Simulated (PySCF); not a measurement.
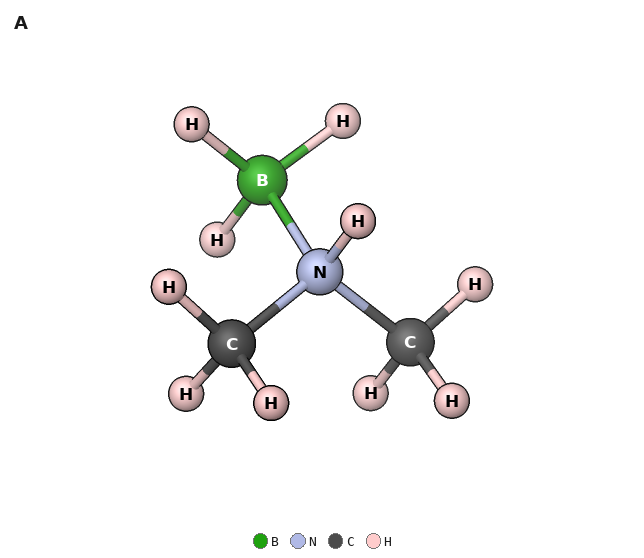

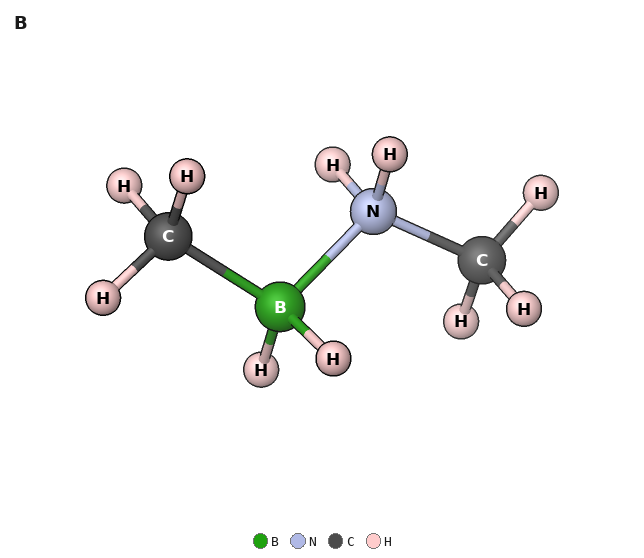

2 stationary structures of one formula. Geometries: PBE0-D3(BJ)/def2-SVP. Electronic energies: PBE0-D3(BJ)/def2-SVP (PySCF 2.14.0), without zero-point energy. No frequency run is at hand to confirm each as a minimum. Each is one conformer, not always the lowest.

Which structure is the most stable?

B is lowest; A lies 0.455 eV above it. A is `[BH3-][NH+](C)C`, B is `C[BH2-][NH2+]C`.

Cost: of two timed runs behind this (PBE0-D3(BJ)/def2-SVP geometry optimisation), the shorter took 30 s of wall time and the longer 45 s, on one thread of Arm Neoverse N1 or Arm Neoverse V2. Shared hosts.
